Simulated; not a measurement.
## BiP (model cell, started as rocksalt type), mode at Γ of 162.4i cm⁻¹, pattern of space group no. 160: energy from the parent against largest atomic shift, fitted and tested on a withheld row

System: BiP (model cell, started as rocksalt type), mode at Γ of 162.4i cm⁻¹, pattern of space group no. 160, 1 Bi and 1 P in the cell. Cell as run: a = 4.078, b = 4.078, c = 4.078 Å, angles 60.0, 60.0, 60.0°, 2 atoms. From the study “BiP (model cell, started as rocksalt type): following an unstable mode”.

Method: DFT PBEsol, scalar-relativistic, plane waves, norm-conserving pseudopotentials. Settings shared by all rows: cutoff 897.976 eV, Methfessel-Paxton occupations, smearing width 0.2 eV. Each path keeps the symmetry of its pattern, so a lower phase may lie along a pattern not tried. Spin-orbit coupling is left out, which can matter for the heavy elements here. A phonon run warned that its eigensolver left some bands unconverged in a pass.

The table, with one value held back:

| largest atomic shift (Å) | energy from the parent (meV/atom) |
| --- | --- |
| 0 | 0.00 |
| 0.04 | -1.34 |
| 0.08 | -4.82 |
| 0.14 | -11.12 |
| 0.22 | -14.09 |
| 0.32 | ? |
| 0.45 | 77.15 |

Q: What energy from the parent should the row at largest atomic shift = 0.32 Å hold? Fit a suitable law to the other rows.

**Law.** Measured from the parent, where it is zero, the energy is expanded in even powers of the amplitude, as for a mode whose two signs are alike. In symbols, E = c2 u² + c4 u⁴ + c6 u⁶, with energy from the parent in meV/atom.

**Fit.** Least squares on 5 rows gives c2 = -794.505, c4 = 11854.7 and c6 = -29875.7.

| largest atomic shift (Å) | computed | fit | computed − fit |
| --- | --- | --- | --- |
| 0.04 | -1.34 | -1.241 | -0.099 |
| 0.08 | -4.82 | -4.607 | -0.213 |
| 0.14 | -11.12 | -11.243 | 0.123 |
| 0.22 | -14.09 | -14.071 | -0.019 |
| 0.45 | 77.15 | 77.149 | 0.001 |

The quadratic term is negative, so the parent is unstable along this mode; the fit's minimum lies at u = 0.198 Å, 14.7 meV/atom down.

**Prediction.** At largest atomic shift = 0.32 Å the law predicts 10.869 meV/atom. The computed value is 3.37 meV/atom, 7.499 below the prediction. The row lies between fitted rows, so this is an interpolation. The miss is 63 times the rms residual of the fit, 0.119.

So the prediction fails: the law follows the fitted rows but not this one.

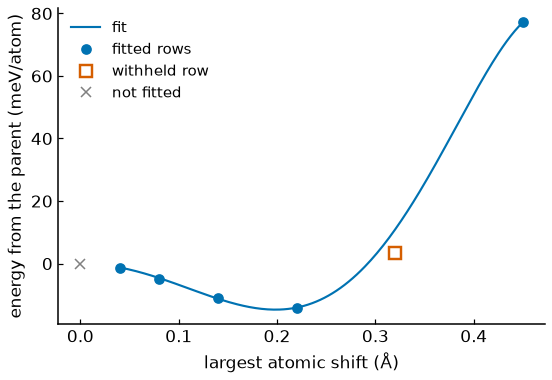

The rows, the fitted law and the withheld row.

Measured cost of this study's runs, whether or not they are used above (PBEsol, BiP, 2 atoms, cutoff 898 eV), all on 4 threads of Intel Xeon Platinum 8375C at 2.90GHz (Ice Lake), shared host:

| run | k-mesh | q-mesh | runs | wall time |
| --- | --- | --- | --- | --- |
| SCF | 6×6×6 | – | 1 | 1.8 s |
| cell relaxation | 12×12×12 | – | 4 | 3.3 to 50 s each |
| DFPT phonons | 12×12×12 | – | 1 | 16 s |
| DFPT phonons | 12×12×12 | 4×4×4 | 1 | 11 min |
| SCF | 12×12×12 | – | 14 | 2.4 to 13 s each |
| cell relaxation | 10×10×10 | – | 1 | 20 s |
| DFPT phonons | 10×10×10 | – | 1 | 44 s |

[Hosts, paths, dates, database ids (printed as entryN), source tags and the programs' standing remarks are cut or masked in the printed files.]
